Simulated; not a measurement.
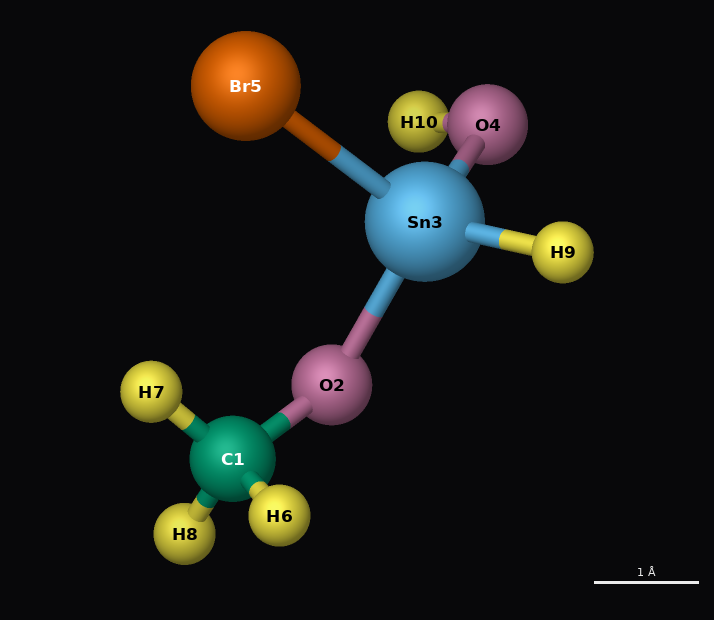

Orthographic view with a scale bar. The computed structure is the end point of a PBE0-D4/def2-TZVP optimisation. No frequency run is at hand to confirm it as a minimum.

Write Cartesian coordinates in Å in the frame of the picture: x to the right, y up, z towards the viewer, origin at the mean of the atomic positions.

```xyz
10
CH5BrO2Sn
C   -0.96  -1.45   0.21
O    0.00  -0.73  -0.54
Sn   0.90   0.85   0.16
O    1.51   1.79  -1.42
Br  -0.83   2.16   1.34
H   -0.51  -2.00   1.04
H   -1.75  -0.80   0.61
H   -1.43  -2.18  -0.46
H    2.23   0.55   1.16
H    0.84   1.81  -2.11
```

The PBE0-D4/def2-TZVP relaxation behind this (10 atoms in its input) needed 50 s (wall time) on one NVIDIA H100 GPU, with 2 threads of AMD EPYC 7R13. The host and GPU were shared, and the program was a development build.
